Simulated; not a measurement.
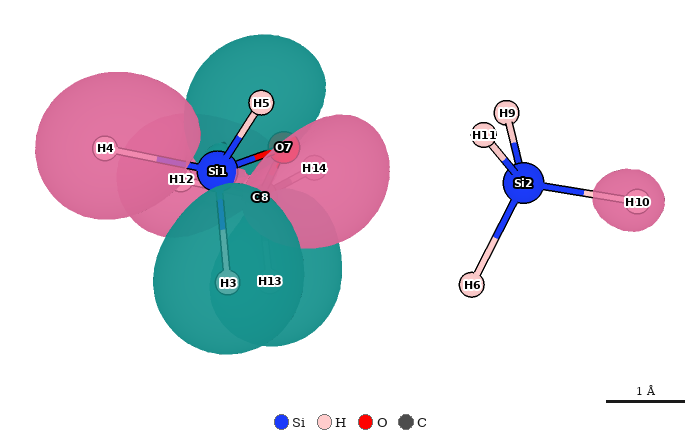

Figure 1: CH6OSi···SiH4. The HOMO at ±0.08 Å⁻³ᐟ² (teal and pink are the two phases), seen from one side.

The product side of a reaction path; geometry: PBE0-D4/def2-TZVP.

Computed with an electronic-structure code, RKS PBE0-D4/def2-TZVPP.

The calculation's input:

```
crystal:
  periodic: [false, false, false]
  atoms:
    - {symbol: Si, position_ang: [-1.757326, -0.395794, -0.775894]}
    - {symbol: Si, position_ang: [1.284617, -0.649121, 1.895361]}
    - {symbol: H, position_ang: [-1.208621, -1.635411, -1.392959]}
    - {symbol: H, position_ang: [-2.636568, 0.271021, -1.776641]}
    - {symbol: H, position_ang: [-2.519728, -0.721814, 0.449741]}
    - {symbol: H, position_ang: [1.691594, -1.167587, 0.564690]}
    - {symbol: O, position_ang: [-0.542759, 0.614919, -0.315811]}
    - {symbol: C, position_ang: [0.360659, 1.169780, -1.245065]}
    - {symbol: H, position_ang: [1.424672, 0.827062, 1.933480]}
    - {symbol: H, position_ang: [2.183014, -1.240361, 2.923546]}
    - {symbol: H, position_ang: [-0.111412, -1.050361, 2.196782]}
    - {symbol: H, position_ang: [-0.160098, 1.778980, -1.992494]}
    - {symbol: H, position_ang: [0.932509, 0.390770, -1.762400]}
    - {symbol: H, position_ang: [1.059345, 1.808019, -0.702039]}
basis:
  gaussian: {orbitals: def2-TZVPP}
hamiltonian: {xc: pbe0, dispersion: d4}
output: {orbitals: {seedname: orbitals}}
```

Command:

```sh
dft run in.yaml --threads 8 --pin off --events-out ev --progress --plain --max-ram 19148MiB
```

Q: Where does this orbital lie, and at what energy?

A: By Hirshfeld shares it lies mainly on O7 (about 50 %), Si1 (about 15 %), C8 (about 10 %), H3 (about 10 %) and H4 (about 10 %). Its energy is −8.30 eV.

Cost: the PBE0-D4/def2-TZVPP run behind this (14 atoms in its input) took 2 s of wall time on 8 threads of Arm Neoverse V1. The host was shared, and the program was a development build.
